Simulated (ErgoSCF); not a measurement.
**UBPW91(Ergo)/def2-SV(P) run of CHN (hydrogen isocyanide)**

What is the vertical singlet–triplet gap of CHN (hydrogen isocyanide) at UBPW91(Ergo)/def2-SV(P)? 

Program for the calculation: ErgoSCF 3.8.

## Step 1: Starting point

CHN has 3 atoms, charge 0, and is taken as a singlet. SMILES: `[C-]#[NH+]`. The shape is that of a GFN2-xTB optimisation.

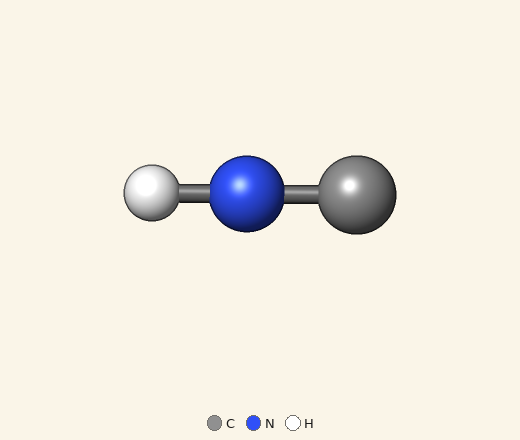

The structure, seen from a chosen angle (carbon grey, nitrogen blue, hydrogen white).

## Step 2: The energy at UBPW91(Ergo)/def2-SV(P)

The input, job.ego:

```
# CHN, BPW91
set_nthreads(1)
molecule_inline
C   -1.17489942   1.66494320  -0.45517833
N    0.05722091  -0.08021887   0.02224208
H    1.11767852  -1.58472433   0.43293626
EOF
scf.convergence_threshold = 1e-06
scf.starting_guess_disturbance = 0.1
XC.type = "LMG"
scf.force_unrestricted = 1
scf.max_number_of_iterations = 80
scf.output_mulliken_pop = 1
basis = "def2-SV(P)"
scf.use_diagonalization = 1
tmpdir = "."
run "BPW91"
```

The basis set def2-SV(P) is read from a file made from the Basis Set Exchange's data (not shown).

The run is started by

```sh
$ ergo job.ego
```

The program printed:

```text
[...]
INDF Weighted mixed functional:
[...]
INSC Energy   1 =        -40.32009581035
[...]
INDE E_LUMO =         -0.01173562911
[...]
INSC Energy  40 =        -93.31261995467  ( diff     -0.000000000022567 )
[...]
RESC CONVERGED after  40 iterations.
RESC FINAL ENERGY:        -93.31261995467
RESC FINAL <S2> =          0.00000000000
[...]
INSC SCF: dipole_moment_x [atomic units] =       0.71088828
INSC SCF: dipole_moment_y [atomic units] =      -1.00791791
INSC SCF: dipole_moment_z [atomic units] =       0.27536670
[...]
```

Wall time 6.3 s (1 thread of Arm Neoverse N1, shared host); peak memory 0.26 GiB.

## Step 3: The triplet

The input, job.ego:

```
set_nthreads(1)
basis = "def2-SV(P)"
scf.use_diagonalization = 1
XC.type = "LMG"
scf.output_mulliken_pop = 1
spin_polarization = 2
scf.max_number_of_iterations = 80
scf.starting_guess_disturbance = 0.1
tmpdir = "."
scf.convergence_threshold = 1e-06
molecule_inline
C  -1.17489942 1.66494320 -0.45517833
N  0.05722091 -0.08021887 0.02224208
H  1.11767852 -1.58472433 0.43293626
EOF
run "BPW91"
```

The basis set def2-SV(P) is read from a file made from the Basis Set Exchange's data (not shown).

The run is started by

```sh
$ ergo job.ego
```

The program printed:

```text
[...]
INDF Weighted mixed functional:
[...]
INSC Energy   1 =        -40.33667973730
[...]
INDE E_LUMO =         -0.17118971032
[...]
INSC Energy  20 =        -93.11206865610  ( diff     -0.000000000062784 )
[...]
RESC CONVERGED after  20 iterations.
RESC FINAL ENERGY:        -93.11206865610
RESC FINAL <S2> =          2.02776658165
[...]
INSC SCF: dipole_moment_x [atomic units] =       0.28036929
INSC SCF: dipole_moment_y [atomic units] =      -0.39805216
INSC SCF: dipole_moment_z [atomic units] =       0.10873980
[...]
```

Wall time 3.6 s (1 thread of Arm Neoverse N1, shared host); peak memory 0.26 GiB.

## Step 4: What came out

Level: UBPW91(Ergo)/def2-SV(P).

```
                                        quantity         value
                           singlet: total energy  -93.31262 Eh
                          singlet: dipole moment        3.21 D
                           triplet: total energy  -93.11207 Eh
                          triplet: dipole moment        1.27 D
                                   triplet: ⟨S²⟩         2.028
vertical energy of the triplet above the singlet      5.457 eV
```

What this shows: At this shape the triplet lies 5.46 eV (126 kcal/mol) above the singlet.
